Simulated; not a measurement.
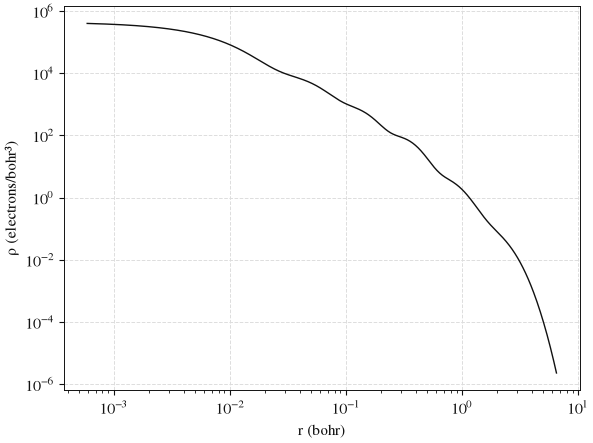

The At²⁺ ion; electrons: [Xe] 4f14 5d10 6s2 6p3 (high spin). The calculation used the in-house radial solver at this level: non-relativistic Kohn-Sham, r2SCAN, spin-polarised, spherical densities, point nucleus.

The plot shows the electron density ρ(r) on a logarithmic scale.

What does the plot show?

Answer. The density falls from 400000 electrons/bohr³ at the inner end (r = 0.00059 bohr) to 0.001 at r = 4.11 bohr, a common measure of the size of an atom or ion. At the nucleus d ln ρ/dr is −170 per bohr, near the cusp value −2Z = −170. The steps in the slope mark the shells; the radial density has its minima at 0.023, 0.093 and 0.25 bohr.

Timing: the run behind this took 0.43 s (wall time) on one thread (processor not recorded).
